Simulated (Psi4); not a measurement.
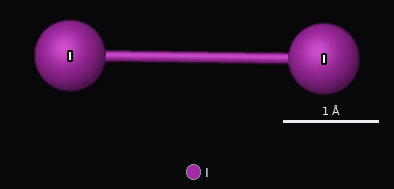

**Figure 1.** The structure as given in the input (ball-and-stick view, seen at a tilt). Bond lengths as drawn: I–I 2.67 Å.

**Run report: I2, frequency calculation (part 1 of 4)**

The run: frequency calculation of I2 (iodine). Method and program: r2SCAN/def2-TZVP, RKS, dispersion D4, core potentials def2 (Psi4 1.11).

The geometry was optimised with r2SCAN/def2-TZVP.

### The input (i2.inp)
```
memory 1.6 GB

molecule mol {
  0 1
  I      0.02936067     0.05088277    -0.08695386
  I     -0.07035450     0.14500813     4.96145515
  units bohr
}

set basis def2-TZVP
set reference rks
set t 600.0
set rotational_symmetry_number 2

energy_value, wavefunction = freq('r2scan-d4', return_wfn=True)
print_variables()
```

Run on 1 thread of AMD EPYC (Zen 3), 24 GiB of memory available, shared host.

Command:
```bash
psi4 -n 1 i2.inp i2.out
```

### Output
```
Psi4 1.11 release

         ----------------------------------------------------------
                                   FINDIF
         ----------------------------------------------------------

  Using finite-differences of gradients to determine vibrational frequencies and
  normal modes. Resulting frequencies are only valid at stationary points.
    Generating geometries for use with 3-point formula.
    Displacement size will be 5.00e-03.
    Number of atoms is 2.
    Number of irreps is 8.
    Number of SALCs is 3.
    Translations projected? 1. Rotations projected? 0.
    Index of SALCs per irrep:
      1 :  0
      2 :
      3 :  1
      4 :  2
      5 :
      6 :
      7 :
      8 :
    Number of SALCs per irrep:
      Irrep 1: 1
      Irrep 2: 0
      Irrep 3: 1
      Irrep 4: 1
      Irrep 5: 0
      Irrep 6: 0
      Irrep 7: 0
      Irrep 8: 0
    Number of geometries (including reference) is 5.
    Number of displacements per irrep:
      Irrep 1: 2
      Irrep 2: 0
      Irrep 3: 1
      Irrep 4: 1
      Irrep 5: 0
      Irrep 6: 0
      Irrep 7: 0
      Irrep 8: 0
 5 displacements needed ...

  //>>>>>>>>>>>>>>>>>>>>>>>>>>>>>>>>>>>//
  //    FiniteDifference Computations  //
  //<<<<<<<<<<<<<<<<<<<<<<<<<<<<<<<<<<<//

    -----------------------------------------------------------------------
                               Psi4 1.11 release

    h
    h
    h

    -----------------------------------------------------------------------

    Memory:     1.5 GiB
    Threads:    1
                ecpint, einsums, f̶o̶r̶t̶e̶, gauxc, gcp, g̶d̶m̶a̶, geometric, g̶p̶u̶_̶d̶f̶c̶c̶,
                i̶n̶t̶e̶g̶r̶a̶t̶o̶r̶x̶x̶, i̶p̶i̶, libefp, m̶d̶i̶, m̶p̶2̶d̶, m̶r̶c̶c̶, ooo,
                o̶p̶e̶n̶f̶e̶r̶m̶i̶o̶n̶p̶s̶i̶4̶, pcmsolver, p̶s̶i̶4̶f̶o̶c̶k̶c̶i̶, p̶s̶i̶x̶a̶s̶,
                p̶y̶e̶i̶n̶s̶u̶m̶s̶, r̶e̶s̶p̶, s̶i̶m̶i̶n̶t̶, s̶n̶s̶m̶p̶2̶,
                v̶2̶r̶d̶m̶_̶c̶a̶s̶s̶c̶f̶

gradient() will perform analytic gradient computation.

   => Loading Basis Set <=

    Name: DEF2-TZVP
    Role: ORBITAL
    Keyword: BASIS

    !!!  WARNING: ECP capability is in beta. Please check occupations closely.  !!!

   => R2SCAN-D4(BJ,EEQ)ATM: Empirical Dispersion <=

        a1 =       0.515592
        a2 =       5.773429
       alp =      16.000000
        s6 =       1.000000
        s8 =       0.601875
        s9 =       1.000000
        ga =       3.000000
        gc =       2.000000
        wf =       6.000000

         ---------------------------------------------------------
                                   SCF
                              RKS Reference
                        1 Threads,   1525 MiB Core
         ---------------------------------------------------------

  ==> Geometry <==

    Molecular point group: d2h
    Full point group: D_inf_h

    Geometry (in Bohr), charge = 0, multiplicity = 1:

       Center              X                  Y                   Z               Mass
    ------------   -----------------  -----------------  -----------------  -----------------
         I            0.000000000000     0.000000000000    -2.525135453336   126.904471900000
         I            0.000000000000     0.000000000000     2.525135453336   126.904471900000

  Running in d2h symmetry.

  Rotational constants: A = ************  B =      0.03720  C =      0.03720 [cm^-1]
  Rotational constants: A = ************  B =   1115.16377  C =   1115.16377 [MHz]
  Nuclear repulsion =  123.755737375269362

  Charge       = 0
  Multiplicity = 1
  Electrons    = 50
  Nalpha       = 25
  Nbeta        = 25

  ==> Algorithm <==

  SCF Algorithm Type is DF.
  DIIS enabled.
  MOM disabled.
  Fractional occupation disabled.
  Guess Type is SAD.
  Energy threshold   = 1.00e-08
  Density threshold  = 1.00e-08
  Integral threshold = 1.00e-12

  ==> Primary Basis <==

  Basis Set: DEF2-TZVP
    Blend: DEF2-TZVP
    Number of shells: 32
    Number of basis functions: 100
    Number of Cartesian functions: 118
    Spherical Harmonics?: true
    Max angular momentum: 3

  Core potential: DEF2-TZVP
    Number of shells: 8
    Number of ECP primitives: 58
    Number of ECP core electrons: 56
    Max angular momentum: 3

  ==> DFT Potential <==

   => LibXC <=

    Version 7.1.2

   => Composite Functional: R2SCAN-D4BJEEQATM <=

    r2SCAN Meta-GGA XC Functional  (0.1021/acs.jpclett.0c02405)

    Deriv               =              1
    GGA                 =           TRUE
    Meta                =           TRUE

    Exchange Hybrid     =          FALSE
    MP2 Hybrid          =          FALSE

   => Exchange Functionals <=

    1.0000   XC_MGGA_X_R2SCAN

   => Correlation Functionals <=

    1.0000   XC_MGGA_C_R2SCAN

   => LibXC Density Thresholds  <==

    XC_MGGA_C_R2SCAN:  1.00E-15
    XC_MGGA_X_R2SCAN:  1.00E-11

   => Molecular Quadrature <=

    Radial Scheme          =       TREUTLER
    Pruning Scheme         =           NONE
    Nuclear Scheme         =       TREUTLER

    Blocking Scheme        =         OCTREE
    BS radius alpha        =              1
    Pruning alpha          =              1
    Radial Points          =             75
    Spherical Points       =            302
    Total Points           =          40726
    Total Blocks           =            386
    Max Points             =            256
    Max Functions          =             95
    Weights Tolerance      =       1.00E-15

   => Loading Basis Set <=

    Name: (DEF2-TZVP AUX)
    Role: JKFIT
    Keyword: DF_BASIS_SCF

  ==> Integral Setup <==

  DFHelper Memory: AOs need 0.036 GiB; user supplied 0.890 GiB.
  SCF_SUBTYPE=INCORE selected. In-core MEM_DF algorithm will be used.
  Using in-core AOs.

  ==> MemDFJK: Density-Fitted J/K Matrices <==

    J tasked:                   Yes
    K tasked:                    No
    wK tasked:                   No
    Memory [MiB]:               911
    Algorithm:                 Core
    Schwarz Cutoff:           1E-12
    Mask sparsity (%):       2.8000
    Fitting Condition:        1E-10

   => Auxiliary Basis Set <=

  Basis Set: (DEF2-TZVP AUX)
    Blend: DEF2-UNIVERSAL-JKFIT
    Number of shells: 92
    Number of basis functions: 436
    Number of Cartesian functions: 618
    Spherical Harmonics?: true
    Max angular momentum: 5

  Cached 100.0% of DFT collocation blocks in 0.227 [GiB].

  Minimum eigenvalue in the overlap matrix is 4.6924903723E-03.
  Reciprocal condition number of the overlap matrix is 1.2431910089E-03.
    Using symmetric orthogonalization.

  ==> Pre-Iterations <==

  SCF Guess: Superposition of Atomic Densities via on-the-fly atomic UHF (no occupation information).

   -------------------------
    Irrep   Nso     Nmo
   -------------------------
     Ag        21      21
     B1g        5       5
     B2g       12      12
     B3g       12      12
     Au         5       5
     B1u       21      21
     B2u       12      12
     B3u       12      12
   -------------------------
    Total     100     100
   -------------------------

  ==> Iterations <==

                           Total Energy        Delta E     RMS |[F,P]|

   @DF-RKS iter SAD:  -591.13628040719789   -5.91136e+02   0.00000e+00
   @DF-RKS iter   1:  -595.33625331904602   -4.19997e+00   2.55520e-02 ADIIS/DIIS
   @DF-RKS iter   2:  -595.40227286959760   -6.60196e-02   2.50665e-02 ADIIS/DIIS
   @DF-RKS iter   3:  -595.65420306584940   -2.51930e-01   4.76921e-03 ADIIS/DIIS
   @DF-RKS iter   4:  -595.66355233086631   -9.34927e-03   1.29658e-03 ADIIS/DIIS
   @DF-RKS iter   5:  -595.66422930548595   -6.76975e-04   5.49616e-05 DIIS
   @DF-RKS iter   6:  -595.66423164576145   -2.34028e-06   1.54259e-05 DIIS
   @DF-RKS iter   7:  -595.66423180913353   -1.63372e-07   4.29147e-07 DIIS
   @DF-RKS iter   8:  -595.66423180924642   -1.12891e-10   6.11494e-08 DIIS
   @DF-RKS iter   9:  -595.66423180924880   -2.38742e-12   9.95869e-09 DIIS
  Energy and wave function converged.

  ==> Post-Iterations <==

   Electrons on quadrature grid:
      Ntotal   =   50.0000021985 ; deviation = 2.198e-06

    Orbital Energies [Eh]
    ---------------------

    Doubly Occupied:

       1Ag    -6.813027     1B1u   -6.813024     2Ag    -4.837570
       2B1u   -4.837394     1B2u   -4.820552     1B3u   -4.820552
       1B3g   -4.820541     1B2g   -4.820541     3Ag    -1.889857
       3B1u   -1.885234     2B2u   -1.883239     2B3u   -1.883239
       2B3g   -1.881936     2B2g   -1.881936     1B1g   -1.869076
       4Ag    -1.869041     1Au    -1.868959     4B1u   -1.868924
       5Ag    -0.721100     5B1u   -0.635355     6Ag    -0.366652
       3B2u   -0.301297     3B3u   -0.301297     3B3g   -0.239591
       3B2g   -0.239591

    Virtual:

       6B1u   -0.161548     7Ag     0.114135     4B2u    0.122963
       4B3u    0.122963     7B1u    0.138176     2B1g    0.160512
       8Ag     0.160517     5B2u    0.179465     5B3u    0.179465
       4B3g    0.206404     4B2g    0.206404     2Au     0.234255
       8B1u    0.234264     9Ag     0.241534     9B1u    0.304976
      10Ag     0.353757     5B3g    0.362061     5B2g    0.362061
      10B1u    0.664096     6B2u    0.724909     6B3u    0.724909
      11Ag     0.747015     3B1g    0.782157    12Ag     0.782180
       7B2u    0.834584     7B3u    0.834584     6B3g    0.846106
       6B2g    0.846106     3Au     0.874260    11B1u    0.874280
       7B3g    0.972782     7B2g    0.972782    12B1u    0.985455
       8B3u    1.121914     8B2u    1.121914    13Ag     1.177491
       8B2g    1.212848     8B3g    1.212848     4B1g    1.322742
      14Ag     1.322746    13B1u    1.339662     4Au     1.373589
      14B1u    1.373608     9B2u    1.373703     9B3u    1.373703
       9B3g    1.445544     9B2g    1.445544    15Ag     1.538770
      15B1u    1.625515    10B2u    2.930861    10B3u    2.930861
       5B1g    2.968564    16Ag     2.968888    17Ag     2.979348
      11B2u    3.005851    11B3u    3.005851    10B3g    3.013024
      10B2g    3.013024     5Au     3.033026    16B1u    3.033341
      11B3g    3.161188    11B2g    3.161188    17B1u    3.405572
      18Ag     3.969862    18B1u    4.221001    12B2u   34.514520
      12B3u   34.514520    12B3g   34.552764    12B2g   34.552764
      19Ag    34.605194    19B1u   34.715774    20Ag    42.640239
      20B1u   42.888505    21Ag   118.008501    21B1u  118.073390

    Final Occupation by Irrep:
             Ag   B1g   B2g   B3g    Au   B1u   B2u   B3u
    DOCC [     6,    1,    3,    3,    1,    5,    3,    3 ]
    NA   [     6,    1,    3,    3,    1,    5,    3,    3 ]
    NB   [     6,    1,    3,    3,    1,    5,    3,    3 ]

  @DF-RKS Final Energy:  -595.66423180924880

   => Energetics <=

    Nuclear Repulsion Energy =            123.7557373752693621
    One-Electron Energy =               -1282.5383363520097646
    Two-Electron Energy =                 607.8033712213820081
    DFT Exchange-Correlation Energy =     -44.6846443369301056
    Empirical Dispersion Energy =          -0.0003597169602793
    VV10 Nonlocal Energy =                  0.0000000000000000
    Total Energy =                       -595.6642318092488040

Computation Completed

Properties will be evaluated at   0.000000,   0.000000,   0.000000 [a0]

Properties computed using the SCF density matrix

 Multipole Moments:

 ------------------------------------------------------------------------------------
     Multipole            Electronic (a.u.)      Nuclear  (a.u.)        Total (a.u.)
 ------------------------------------------------------------------------------------

 L = 1.  Multiply by 2.5417464519 to convert [e a0] to [Debye]
 Dipole X            :          0.0000000            0.0000000            0.0000000
 Dipole Y            :          0.0000000            0.0000000            0.0000000
 Dipole Z            :          0.0000000            0.0000000            0.0000000
 Magnitude           :                                                    0.0000000

 ------------------------------------------------------------------------------------

	total time  =          5 seconds =       0.08 minutes

         ------------------------------------------------------------
                                   SCF GRAD
         ------------------------------------------------------------

  ==> Geometry <==

    Molecular point group: d2h
    Full point group: D_inf_h

    Geometry (in Bohr), charge = 0, multiplicity = 1:

       Center              X                  Y                   Z               Mass
    ------------   -----------------  -----------------  -----------------  -----------------
         I            0.000000000000     0.000000000000    -2.525135453336   126.904471900000
         I            0.000000000000     0.000000000000     2.525135453336   126.904471900000

  Nuclear repulsion =  123.755737375269362

  ==> Basis Set <==

  Basis Set: DEF2-TZVP
    Blend: DEF2-TZVP
    Number of shells: 32
    Number of basis functions: 100
    Number of Cartesian functions: 118
    Spherical Harmonics?: true
    Max angular momentum: 3

  Core potential: DEF2-TZVP
    Number of shells: 8
    Number of ECP primitives: 58
    Number of ECP core electrons: 56
    Max angular momentum: 3

  ==> DFJKGrad: Density-Fitted SCF Gradients <==

    Gradient:                    1
    J tasked:                  Yes
    K tasked:                   No
    wK tasked:                  No
    Integrals threads:           1
    Memory [MiB]:             1144
    Schwarz Cutoff:          1E-12
    Fitting Condition:       1E-10

   => Auxiliary Basis Set <=

  Basis Set: (DEF2-TZVP AUX)
    Blend: DEF2-UNIVERSAL-JKFIT
    Number of shells: 92
    Number of basis functions: 436
    Number of Cartesian functions: 618
    Spherical Harmonics?: true
    Max angular momentum: 5

   => Molecular Quadrature <=

    Radial Scheme          =       TREUTLER
    Pruning Scheme         =           NONE
    Nuclear Scheme         =       TREUTLER

    Blocking Scheme        =         OCTREE
    BS radius alpha        =              1
    Pruning alpha          =              1
    Radial Points          =             75
    Spherical Points       =            302
    Total Points           =          40726
    Total Blocks           =            386
    Max Points             =            256
    Max Functions          =             95
    Weights Tolerance      =       1.00E-15

  -Total Gradient:
     Atom            X                  Y                   Z
    ------   -----------------  -----------------  -----------------
       1        0.000000000000     0.000000000000    -0.000145766835
       2        0.000000000000     0.000000000000     0.000145766835

	total time  =          3 seconds =       0.05 minutes

    Psi4 run time: 0:00:07.63

    -----------------------------------------------------------------------
                               Psi4 1.11 release

    h
    h
    h

    -----------------------------------------------------------------------

    Memory:     1.5 GiB
    Threads:    1
                ecpint, einsums, f̶o̶r̶t̶e̶, gauxc, gcp, g̶d̶m̶a̶, geometric, g̶p̶u̶_̶d̶f̶c̶c̶,
                i̶n̶t̶e̶g̶r̶a̶t̶o̶r̶x̶x̶, i̶p̶i̶, libefp, m̶d̶i̶, m̶p̶2̶d̶, m̶r̶c̶c̶, ooo,
                o̶p̶e̶n̶f̶e̶r̶m̶i̶o̶n̶p̶s̶i̶4̶, pcmsolver, p̶s̶i̶4̶f̶o̶c̶k̶c̶i̶, p̶s̶i̶x̶a̶s̶,
                p̶y̶e̶i̶n̶s̶u̶m̶s̶, r̶e̶s̶p̶, s̶i̶m̶i̶n̶t̶, s̶n̶s̶m̶p̶2̶,
                v̶2̶r̶d̶m̶_̶c̶a̶s̶s̶c̶f̶

gradient() will perform analytic gradient computation.

  ==> Geometry <==

    Molecular point group: d2h
    Full point group: D_inf_h

    Geometry (in Bohr), charge = 0, multiplicity = 1:

       Center              X                  Y                   Z               Mass
    ------------   -----------------  -----------------  -----------------  -----------------
         I            0.000000000000     0.000000000000    -2.525449299296   126.904471900000
         I            0.000000000000     0.000000000000     2.525449299296   126.904471900000

  Running in d2h symmetry.

  Rotational constants: A = ************  B =      0.03719  C =      0.03719 [cm^-1]
  Rotational constants: A = ************  B =   1114.88662  C =   1114.88662 [MHz]
  Nuclear repulsion =  123.740357839322542

  Charge       = 0
  Multiplicity = 1
  Electrons    = 50
  Nalpha       = 25
  Nbeta        = 25

   => Auxiliary Basis Set <=

  Basis Set: (DEF2-TZVP AUX)
    Blend: DEF2-UNIVERSAL-JKFIT
    Number of shells: 92
    Number of basis functions: 436
    Number of Cartesian functions: 618
    Spherical Harmonics?: true
    Max angular momentum: 5

  Cached 100.0% of DFT collocation blocks in 0.227 [GiB].

  Minimum eigenvalue in the overlap matrix is 4.6930695548E-03.
  Reciprocal condition number of the overlap matrix is 1.2433869124E-03.
    Using symmetric orthogonalization.

  ==> Iterations <==
```

The Psi4 run behind this (2 atoms in its input) took 38 s of wall time on one thread of AMD EPYC 7B13 (Zen 3). The machine was shared with other jobs, which can slow a run.
